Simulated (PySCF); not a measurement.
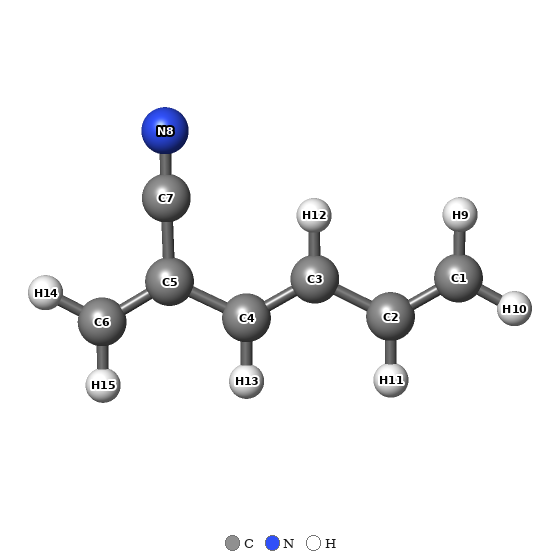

The molecule: C₇H₇N, SMILES C=C/C=C/C(=C)C#N.

GIAO shifts, PBE0/pcSseg-1 (IEF-PCM benzene) with PySCF, at a PBE0-D3(BJ)/def2-SVP geometry (no frequency check), against NH₃ for ¹⁵N computed at the same level (¹⁵N: a single molecule, while the usual scales start at liquid NH₃ or nitromethane; multiply bonded nitrogen can come out tens of ppm too deshielded). fully decoupled, line heights follow the number of nuclei, widths are arbitrary (no quadrupolar broadening); values of one conformer, averaged over methyl-type rotors and exact or near symmetry; other conformers aren't averaged in.

Q: How many ¹⁵N lines appear, and where?

A: 1 signal.


| δ (ppm) | nuclei | atoms |
| --- | --- | --- |
| 314.4 | 1 | N8 |

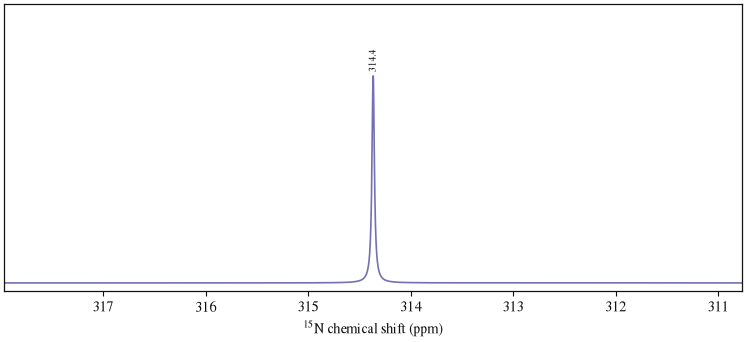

Time and hardware: the PBE0/pcSseg-1 NMR shielding run behind this (15 atoms in its input) took 50 s of wall time on one thread of AMD EPYC, with a peak memory of 0.86 GiB. The host was shared, so the time is rough.
